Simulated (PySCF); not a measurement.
BH6NSi (SMILES NB[SiH3])

The calculation's input:

```
{"job": {"kind": "uv", "xc": "PBE0", "basis": "def2-SVPD", "nstates": 8, "ntriplets": 3}, "charge": 0, "multiplicity": 1}
N      1.560156    -0.269685    -0.270605
B      0.498182    -0.294548     0.611424
Si    -1.280889     0.305197     0.045424
H      2.496553    -0.564659    -0.040791
H      1.488880     0.047359    -1.224630
H      0.736156    -0.693370     1.694913
H     -2.328273    -0.727211     0.127847
H     -1.337515     0.763801    -1.358359
H     -1.819689     1.439110     0.816836
```

Command:

```sh
OMP_NUM_THREADS=1 python probes_run.py task.json out
```

Geometry: GFN2-xTB.

The calculation used PBE0/def2-SVPD, SCF density, gas phase (PySCF).

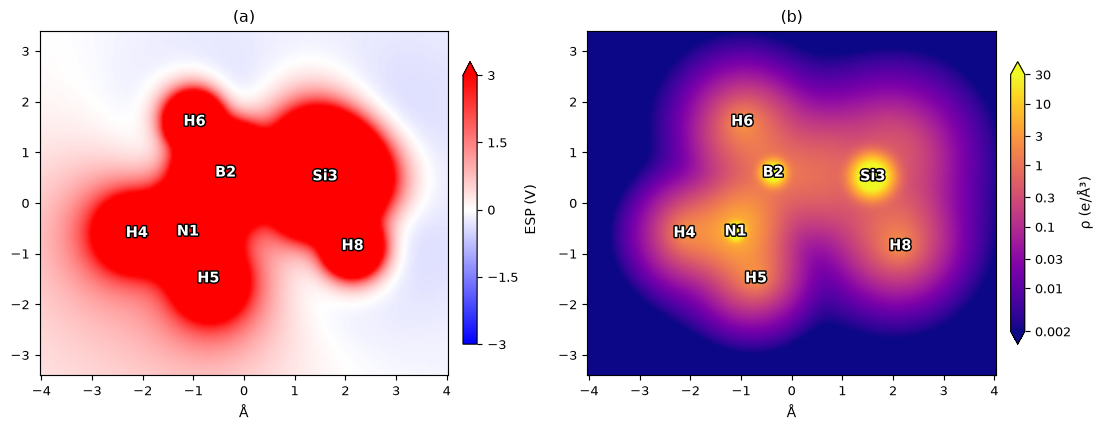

Figure 1. (a) molecular electrostatic potential; (b) total electron density on the plane of atoms Si3, B2 and H6.

> What do the fields say about this system?

The plane passes through N, B, Si and H nuclei. B–N (1.38 Å): ρ is about 2 e/Å³ halfway. Si–B (1.96 Å): ρ is about 0.85 e/Å³ halfway. N–H (1.01 Å): the density is about 2.9 e/Å³ at the midpoint. B–H (1.18 Å): ρ at the midpoint is about 1.2 e/Å³. Si–H (1.48 Å): ρ is about 0.75 e/Å³ halfway. In this plane, outside the dense part of the molecule, the potential is most negative (−0.4 V) near H8.

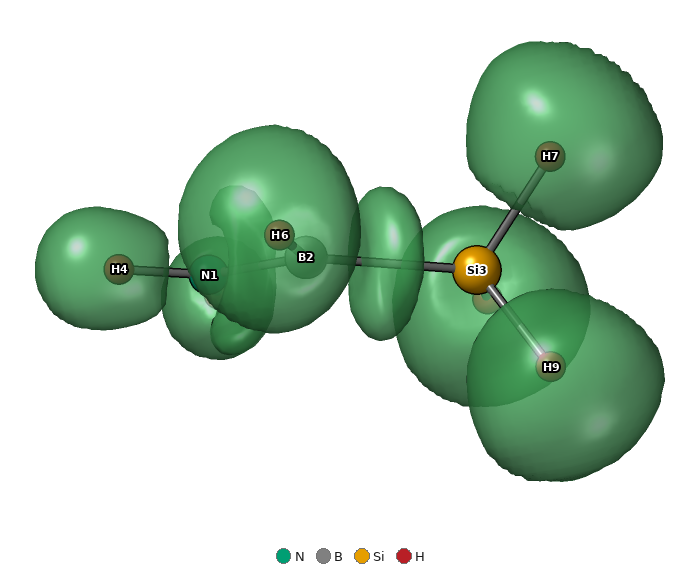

Figure 2. Isosurface of the electron localisation function at 0.85 (green), seen from one side. Only the valence region is drawn (cores and ρ < 0.01 e/Å³ removed).

> Describe the localisation domains.

At this value the surface marks out one region between bonded B–N atoms (shared pairs), one region between bonded B–Si atoms (shared pairs) and six regions around hydrogen nuclei. Along the contacts the grid gives the following. B–N (1.38 Å): the ELF peaks at about 0.95 between the atoms (a polar covalent bond). Si–B (1.96 Å): the ELF peaks at about 1 between the atoms, as expected for localised, covalent bonding.

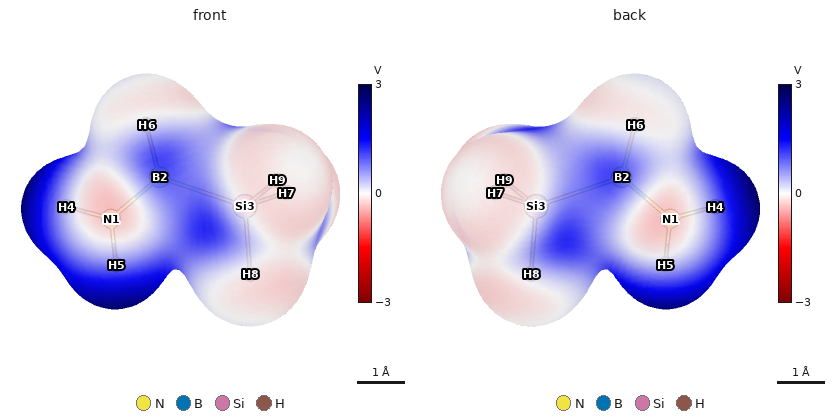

Figure 3. The molecular electrostatic potential painted on the density surface at 0.004 e/bohr³, seen from the front and from behind; the colour scale runs from red (negative) to blue (positive).

> Which sites attract a positive test charge, and which a negative one?

A positive charge is drawn to the negative regions and a negative charge to the positive ones. The most negative region (about −0.3 V) lies over N1, the most positive (about +2.7 V) over H4 and H5.

The TDDFT PBE0/def2-SVPD run behind this (9 atoms in its input) took 6.6 s on one thread of Arm Neoverse V2, with a peak memory of 0.46 GiB. The host was shared with other jobs, which can slow a run.
